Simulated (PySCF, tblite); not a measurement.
**C5H10BrFGe: geometry, infrared bands and NMR shifts**

Wanted: the infrared bands and NMR shifts of C5H10BrFGe (`C[C@@H]1[GeH2][CH2][C@@H](F)[C@H]1Br`), by calculation.

Programs: tblite 0.8.0 and PySCF 2.14.0, with density-fitted response routines of our own. Each step states its level of theory. These are calculated values for one molecule in the gas phase, unless marked as measured. Atoms count from 0, in the outputs and in this text.

### 1 The molecule as given

18 atoms, charge 0, multiplicity 1; geometry from: force field or distance geometry start.

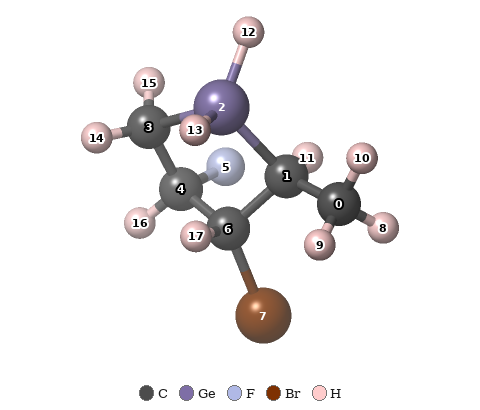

The starting geometry (carbon dark grey, germanium purple, fluorine light blue, bromine brown, hydrogen pink), atoms numbered.

### 2 Relaxing the molecule with GFN2-xTB

The job: settings as JSON, then the geometry in Å.

```
{"job": {"kind": "relax", "xc": "GFN2-xTB", "basis": "xTB"}, "charge": 0, "multiplicity": 1}
C      2.082200    -0.805300    -0.219700
C      0.666400    -0.405900    -0.478500
Ge     0.328700     1.499800    -0.223900
C     -1.584100     1.216700     0.131900
C     -1.648600    -0.295500     0.170000
F     -1.842700    -0.825800    -1.113000
C     -0.310100    -0.831600     0.617800
Br    -0.296200    -2.715100     0.942800
H      2.246600    -1.797600    -0.709100
H      2.366200    -0.918200     0.836100
H      2.741700    -0.088900    -0.758900
H      0.228500    -0.750400    -1.416400
H      0.563500     2.324800    -1.477500
H      1.009000     2.027800     1.039500
H     -1.924000     1.709100     1.056400
H     -2.128400     1.533700    -0.767400
H     -2.458600    -0.625000     0.826200
H     -0.048600    -0.246400     1.532300
```

Started as:

```bash
> OMP_NUM_THREADS=1 python probes_run.py task.json out
```

One launch serves the whole session: the jobs run in the order shown.

Output:

```text
step      E/eV     max force
  0    -721.62498    2.096
  1    -721.78036    0.812
  2    -721.88014    0.695
  3    -721.95403    0.583
  4    -722.00031    0.484
  5    -722.02336    0.301
  6    -722.04318    0.316
  7    -722.05986    0.309
  8    -722.07267    0.263
  9    -722.08187    0.218
 10    -722.08978    0.225
 11    -722.09727    0.221
 12    -722.10359    0.214
 13    -722.10851    0.224
 14    -722.11319    0.202
 15    -722.11921    0.253
 16    -722.12656    0.276
 17    -722.13350    0.224
 18    -722.13917    0.193
 19    -722.14475    0.243
 20    -722.15187    0.280
 21    -722.16020    0.286
 22    -722.16809    0.260
 23    -722.17495    0.178
 24    -722.18102    0.247
 25    -722.18673    0.212
 26    -722.19201    0.139
 27    -722.19626    0.137
 28    -722.19934    0.145
 29    -722.20188    0.123
 30    -722.20443    0.133
 31    -722.20716    0.134
 32    -722.21046    0.201
 33    -722.21481    0.277
 34    -722.21990    0.248
 35    -722.22429    0.231
 36    -722.22828    0.164
 37    -722.23130    0.148
 38    -722.23383    0.164
 39    -722.23610    0.120
 40    -722.23895    0.123
 41    -722.24217    0.129
 42    -722.24600    0.152
 43    -722.24947    0.155
 44    -722.25205    0.154
 45    -722.25451    0.136
 46    -722.25700    0.106
 47    -722.25991    0.109
 48    -722.26247    0.140
 49    -722.26576    0.160
 50    -722.26867    0.132
 51    -722.27120    0.091
 52    -722.27315    0.102
 53    -722.27517    0.128
 54    -722.27744    0.137
 55    -722.27965    0.110
 56    -722.28136    0.097
 57    -722.28254    0.090
 58    -722.28356    0.094
 59    -722.28471    0.084
 60    -722.28580    0.129
 61    -722.28727    0.113
 62    -722.28862    0.067
 63    -722.29021    0.075
 64    -722.29079    0.075
 65    -722.29192    0.064
 66    -722.29264    0.055
 67    -722.29345    0.063
 68    -722.29413    0.062
 69    -722.29480    0.055
 70    -722.29538    0.051
 71    -722.29594    0.056
 72    -722.29645    0.061
 73    -722.29699    0.065
 74    -722.29752    0.065
 75    -722.29797    0.043
 76    -722.29832    0.044
 77    -722.29862    0.041
 78    -722.29899    0.042
 79    -722.29951    0.058
 80    -722.30010    0.052
 81    -722.30058    0.049
 82    -722.30089    0.045
 83    -722.30112    0.042
 84    -722.30132    0.031
 85    -722.30153    0.027
 86    -722.30169    0.027
 87    -722.30181    0.029
 88    -722.30197    0.031
 89    -722.30216    0.034
 90    -722.30235    0.035
 91    -722.30251    0.030
 92    -722.30263    0.029
 93    -722.30273    0.023
 94    -722.30283    0.021
 95    -722.30291    0.023
 96    -722.30299    0.020
 97    -722.30306    0.020
 98    -722.30312    0.019
 99    -722.30318    0.014
100    -722.30323    0.015
101    -722.30328    0.014
102    -722.30332    0.012
103    -722.30336    0.012
104    -722.30339    0.009
```

Relaxation path: (not every step is listed)

| step | energy from step 0 (eV) | largest force (eV/Å) |
| --- | --- | --- |
| 0 | 0.0000 | 2.0960 |
| 1 | -0.1554 | 0.8122 |
| 2 | -0.2552 | 0.6946 |
| 3 | -0.3290 | 0.5834 |
| 4 | -0.3753 | 0.4841 |
| 5 | -0.3984 | 0.3007 |
| 6 | -0.4182 | 0.3158 |
| 7 | -0.4349 | 0.3087 |
| 8 | -0.4477 | 0.2631 |
| 17 | -0.5085 | 0.2237 |
| 26 | -0.5670 | 0.1393 |
| 35 | -0.5993 | 0.2307 |
| 44 | -0.6271 | 0.1537 |
| 53 | -0.6502 | 0.1278 |
| 62 | -0.6636 | 0.0666 |
| 71 | -0.6710 | 0.0562 |
| 80 | -0.6751 | 0.0520 |
| 89 | -0.6772 | 0.0343 |
| 98 | -0.6781 | 0.0188 |
| 99 | -0.6782 | 0.0142 |
| 100 | -0.6782 | 0.0146 |
| 101 | -0.6783 | 0.0144 |
| 102 | -0.6783 | 0.0120 |
| 103 | -0.6784 | 0.0118 |
| 104 | -0.6784 | 0.0094 |

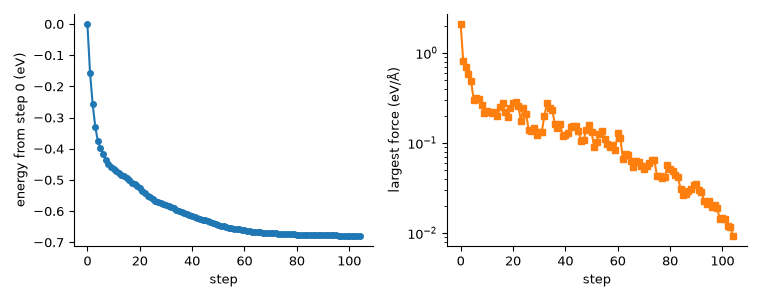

Energy and largest force along the relaxation.

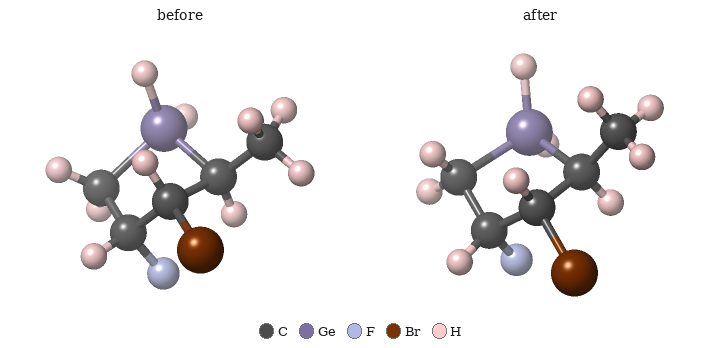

The geometry before (left) and after (right).

Distances of close pairs at the start and the end, largest changes first:

| bond | before (Å) | after (Å) | change (Å) |
| --- | --- | --- | --- |
| C6–Br7 | 1.911 | 1.971 | +0.060 |
| C1–Ge2 | 1.952 | 2.008 | +0.055 |
| C0–H8 | 1.119 | 1.090 | -0.028 |
| C0–C1 | 1.494 | 1.520 | +0.027 |
| C0–H10 | 1.113 | 1.088 | -0.025 |
| C6–H17 | 1.117 | 1.092 | -0.024 |
| Ge2–H13 | 1.529 | 1.506 | -0.023 |
| Ge2–C3 | 1.966 | 1.988 | +0.022 |

The end geometry stands in the next job.

### 3 Infrared spectrum with GFN2-xTB

The job: settings as JSON, then the geometry in Å.

```
{"job": {"kind": "ir", "xc": "GFN2-xTB", "basis": "xTB"}, "charge": 0, "multiplicity": 1}
C      2.120470    -0.732232     0.080203
C      0.735963    -0.414982    -0.462127
Ge     0.238899     1.528301    -0.544257
C     -1.472495     1.226147     0.421386
C     -1.673049    -0.245425     0.102015
F     -1.889487    -0.317753    -1.265636
C     -0.372836    -0.970661     0.414953
Br    -0.579752    -2.919138     0.197203
H      2.260580    -1.809492     0.172009
H      2.264370    -0.280829     1.062303
H      2.884529    -0.343731    -0.590145
H      0.634513    -0.842131    -1.463442
H      0.046362     2.050823    -1.936221
H      1.190248     2.435628     0.190033
H     -1.390221     1.374175     1.496519
H     -2.317957     1.803930     0.055442
H     -2.544075    -0.704076     0.583956
H     -0.144822    -0.832238     1.474149
```

Output:

```text
mode    cm-1     km/mol
  1      60.2      0.97
  2     104.9      3.05
  3     144.3      0.48
  4     176.7      2.85
  5     215.1      1.04
  6     225.4      0.49
  7     257.7      4.33
  8     308.2      6.39
  9     348.7      8.85
 10     420.9     22.47
 11     467.3     17.19
 12     528.5      5.66
 13     570.6     20.64
 14     594.8     78.26
 15     613.0    107.69
 16     677.2     19.62
 17     745.7     38.93
 18     789.3     50.04
 19     817.5    240.56
 20     879.5     33.49
 21     942.3     33.06
 22     990.7     23.53
 23    1009.1     20.89
 24    1029.4      5.53
 25    1101.8     17.39
 26    1111.8      3.27
 27    1143.7     10.81
 28    1172.9     18.80
 29    1183.9      3.03
 30    1220.5     20.11
 31    1242.3      8.58
 32    1262.2      0.51
 33    1284.4      9.58
 34    1316.0     12.05
 35    1417.3      9.00
 36    1440.9      5.42
 37    1492.4      2.52
 38    1496.1      6.21
 39    1955.3    250.69
 40    2039.3    396.55
 41    2929.4     46.96
 42    2943.5     11.76
 43    2951.0     22.07
 44    2996.5      7.28
 45    2997.7     50.49
 46    3006.1     34.42
 47    3012.1     12.12
 48    3027.5     15.82
```

The strongest bands and the atoms that carry them (share of the mass-weighted mode):

| cm⁻¹ | km/mol | atoms |
| --- | --- | --- |
| 595 | 78.3 | H13 51 %, C1 13 %, H12 11 % |
| 613 | 107.7 | H12 34 %, C1 16 %, C3 12 % |
| 789 | 50.0 | C3 29 %, H15 26 %, H14 24 % |
| 818 | 240.6 | H13 49 %, H12 48 % |
| 1955 | 250.7 | H13 74 %, H12 25 % |
| 2039 | 396.6 | H12 74 %, H13 25 % |
| 2929 | 47.0 | H16 92 % |
| 2998 | 50.5 | H9 55 %, H14 33 % |

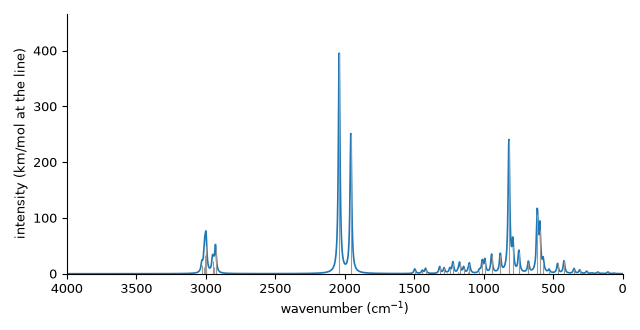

The infrared spectrum from these modes, unscaled. Lines are broadened to a width of 14 cm⁻¹ (Lorentzian).

### 4 Shielding tensors: PBE0/pcSseg-1

The job, as its differences from that of step 3:

```diff
@@ -1,2 +1,2 @@
-{"job": {"kind": "ir", "xc": "GFN2-xTB", "basis": "xTB"}, "charge": 0, "multiplicity": 1}
+{"job": {"kind": "nmr", "xc": "PBE0", "basis": "pcSseg-1"}, "charge": 0, "multiplicity": 1}
 C      2.120470    -0.732232     0.080203
```

Level: GIAO PBE0/pcSseg-1 NMR shielding, non-relativistic, gas phase.

Output:

```text
coarse grid: 70672 points
cycle   1  E = -4946.0302107890  dE = -1.003e+00  |g| = 1.196e+00  |ddm| = 3.982e+00
cycle   2  E = -4945.9780542643  dE =  5.216e-02  |g| = 1.160e+00  |ddm| = 1.241e+00
cycle   3  E = -4946.1298262979  dE = -1.518e-01  |g| = 2.246e-01  |ddm| = 8.586e-01
cycle   4  E = -4946.1364161536  dE = -6.590e-03  |g| = 6.989e-02  |ddm| = 1.673e-01
cycle   5  E = -4946.1370334570  dE = -6.173e-04  |g| = 1.477e-02  |ddm| = 5.600e-02
cycle   6  E = -4946.1370715484  dE = -3.809e-05  |g| = 3.338e-03  |ddm| = 1.470e-02
cycle   7  E = -4946.1370739271  dE = -2.379e-06  |g| = 1.354e-03  |ddm| = 4.466e-03
final grid: 147480 points
cycle   8  E = -4946.1370159100  dE =  4.744e-07  |g| = 2.025e-03  |ddm| = 4.471e-03
cycle   9  E = -4946.1370143808  dE =  1.529e-06  |g| = 3.184e-03  |ddm| = 5.165e-03
cycle  10  E = -4946.1370168753  dE = -2.495e-06  |g| = 1.751e-04  |ddm| = 3.255e-03
cycle  11  E = -4946.1370168807  dE = -5.375e-09  |g| = 2.086e-05  |ddm| = 1.480e-04
cycle  12  E = -4946.1370168808  dE = -6.003e-11  |g| = 6.730e-06  |ddm| = 2.277e-05
converged SCF energy = -4946.1370168808

GIAO shielding tensors (ppm)
atom      isotropic    diamagn.    paramagn.     s11        s22        s33       span
  0 C      168.538     243.742     -75.204    157.564    162.630    185.419     27.855
  1 C      156.949     246.951     -90.002    139.076    152.329    179.442     40.366
  2 Ge    1447.756    2754.380   -1306.625   1345.214   1432.846   1565.207    219.993
  3 C      167.669     251.649     -83.980    149.806    159.477    193.725     43.919
  4 C       84.118     245.015    -160.897     67.765     81.390    103.199     35.434
  5 F      370.238     477.359    -107.121    344.513    368.907    397.293     52.781
  6 C      109.259     245.791    -136.532     68.775    123.556    135.446     66.670
  7 Br    2203.085    3122.277    -919.192   1605.072   1989.504   3014.677   1409.605
  8 H       29.677      28.179       1.498     23.201     30.164     35.667     12.466
  9 H       30.790      29.227       1.563     26.166     28.873     37.330     11.164
 10 H       30.172      28.214       1.958     24.700     27.610     38.207     13.507
 11 H       29.671      31.059      -1.388     26.949     28.393     33.672      6.723
 12 H       27.283      29.063      -1.780     20.781     21.639     39.429     18.648
 13 H       27.700      29.007      -1.307     21.009     22.391     39.700     18.692
 14 H       30.812      30.462       0.351     26.556     27.010     38.872     12.316
 15 H       30.071      29.686       0.386     25.546     26.465     38.203     12.657
 16 H       26.293      29.826      -3.534     22.835     25.978     30.065      7.229
 17 H       28.175      31.241      -3.066     22.712     29.373     32.440      9.728
```

Run time: 59 s. Hardware: 1 thread of Arm Neoverse V1, shared host; peak memory 1.1 GiB.

Shifts follow as δ = σ(reference) − σ, with reference shieldings (ppm) from runs at the same level and on the same kind of geometry: 1H TMS 31.72, 13C TMS 186.9, 19F CFCl3 170.9, 73Ge GeMe4 1331, 79Br HBr 2622. The references are single molecules in the gas phase, so shifts against H2O, NH3, PH3, H3PO4 or CFCl3 are not on the usual liquid scales and can be off by tens of ppm. Atoms listed in one row are averaged.

| atoms | environment | σ (ppm) | δ (ppm) |
| --- | --- | --- | --- |
| C4 | sp3 CH bonded to F | 84.1 | 102.8 |
| C6 | sp3 CH bonded to Br | 109.3 | 77.7 |
| C1 | sp3 CH bonded to Ge | 156.9 | 30.0 |
| C3 | sp3 CH2 bonded to Ge | 167.7 | 19.3 |
| C0 | methyl carbon | 168.5 | 18.4 |
| H16 | hydrogen on an sp3 CH bonded to F | 26.29 | 5.42 |
| H12 | hydrogen on a germanium bonded to 2 C, in a 5-membered ring | 27.28 | 4.43 |
| H13 | hydrogen on a germanium bonded to 2 C, in a 5-membered ring | 27.70 | 4.02 |
| H17 | hydrogen on an sp3 CH bonded to Br | 28.18 | 3.54 |
| H11 | hydrogen on an sp3 CH bonded to Ge | 29.67 | 2.05 |
| H15 | hydrogen on an sp3 CH2 bonded to Ge | 30.07 | 1.65 |
| H8, H9, H10 | hydrogen on a methyl carbon | 30.21 | 1.50 |
| H14 | hydrogen on an sp3 CH2 bonded to Ge | 30.81 | 0.90 |
| Ge2 | germanium bonded to 2 C, 2 H, in a 5-membered ring | 1448 | -117 |
| F5 | fluorine on an sp3 carbon | 370.2 | -199.3 |
| Br7 | bromine bonded to C | 2203 | 419 |

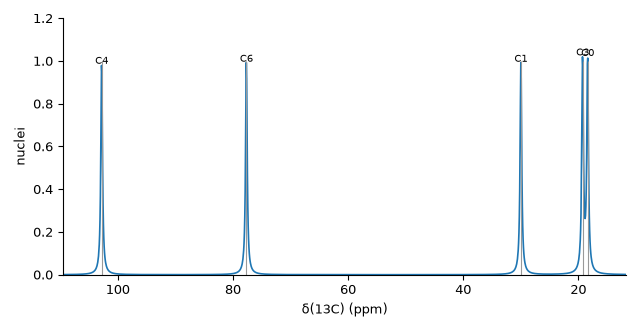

13C lines at the computed shifts, without couplings. Lines are broadened to a width of 0.34 ppm (Lorentzian).

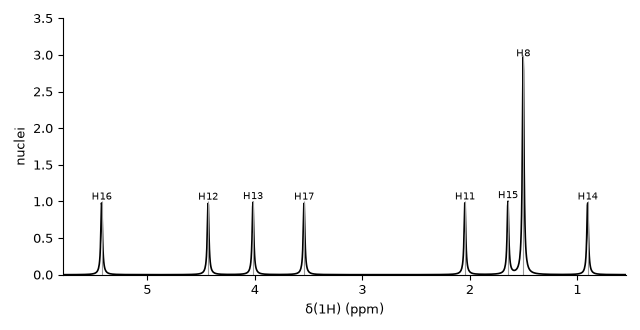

1H lines at the computed shifts, without couplings. Lines are broadened to a width of 0.02 ppm (Lorentzian).

The run also stored atomic charges by several schemes (e):

| atoms | Mulliken | IAO | Hirshfeld | ESP fit |
| --- | --- | --- | --- | --- |
| C0 | -0.17 | -0.41 | -0.13 | -0.52 |
| C1 | -0.49 | -0.33 | -0.11 | 0.16 |
| Ge2 | 0.44 | 0.61 | 0.34 | 0.36 |
| C3 | -0.42 | -0.52 | -0.16 | -0.38 |
| C4 | 0.22 | 0.18 | 0.05 | 0.36 |
| F5 | -0.33 | -0.33 | -0.10 | -0.23 |
| C6 | -0.22 | -0.15 | -0.02 | -0.77 |
| Br7 | -0.12 | -0.09 | -0.05 | -0.04 |

Mulliken charges:

C0 -0.17; C1 -0.49; Ge2 0.44; C3 -0.42; C4 0.22; F5 -0.33; C6 -0.22; Br7 -0.12; H8 0.13; H9 0.10; H10 0.12; H11 0.16; H12 0.01; H13 -0.01; H14 0.14; H15 0.16; H16 0.13; H17 0.16

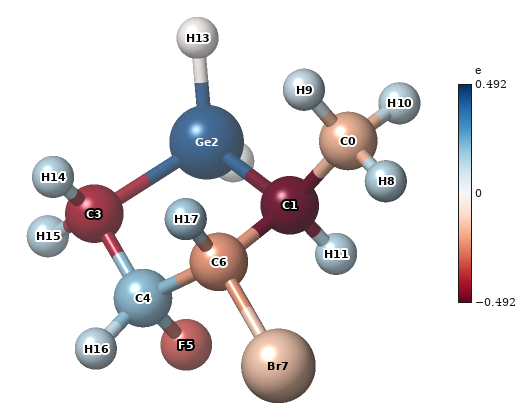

Mulliken charges, as colours on the atoms.

Mayer bond orders: C0–C1 1.03, C1–Ge2 0.88, Ge2–C3 0.92, C3–C4 0.99, C4–F5 0.85, C4–C6 0.94, C6–Br7 1.02, C6–C1 0.89.

Ring of atoms C1, Ge2, C3, C4, C6: NICS(0) -5.2, NICS(1) -4.7, NICS(1)zz -2.2 ppm (means of both faces).

### 5 Summary of results

| quantity | value |
| --- | --- |
| strongest single infrared mode (GFN2-xTB) | 2039 cm⁻¹, 397 km/mol |
| zero-point energy (GFN2-xTB) | 83.9 kcal/mol |
| 13C shifts against TMS (PBE0/pcSseg-1) | 102.8, 77.7, 30.0, 19.3, 18.4 ppm |
| 1H shifts against TMS (PBE0/pcSseg-1, means over atoms taken as alike) | 5.42, 4.43, 4.02, 3.54, 2.05, 1.65, 1.50, 0.90 ppm |
| 73Ge shifts against GeMe4 (PBE0/pcSseg-1) | -117 ppm |
| 19F shifts against CFCl3 (PBE0/pcSseg-1) | -199.3 ppm |
| 79Br shifts against HBr (PBE0/pcSseg-1) | 419 ppm |

In words: Over 104 steps the energy fell by 0.678 eV; of the close pairs, C6–Br7 changed most, 1.911 to 1.971 Å. All 48 modes are real, so the xTB geometry is a minimum. The strongest single mode, at 2039 cm⁻¹, moves mainly H12. GFN2-xTB is a fitted tight-binding method: band positions and strengths are rough. Its intensities can rank the bands wrongly. C6 stands next to heavy halogen, whose spin-orbit shielding this run leaves out, so the computed shift lies too far downfield, most of all for carbon beside Br or I. The most deshielded hydrogen is H16 (hydrogen on an sp3 CH bonded to F), at 5.42 ppm: its carbon carries F, hence the downfield position. At PBE0/pcSseg-1: The largest span, 1410 ppm, is at Br7, where the paramagnetic term is -919 ppm. Spin-orbit coupling is left out, which matters for shieldings and couplings at and beside the heavy atoms.
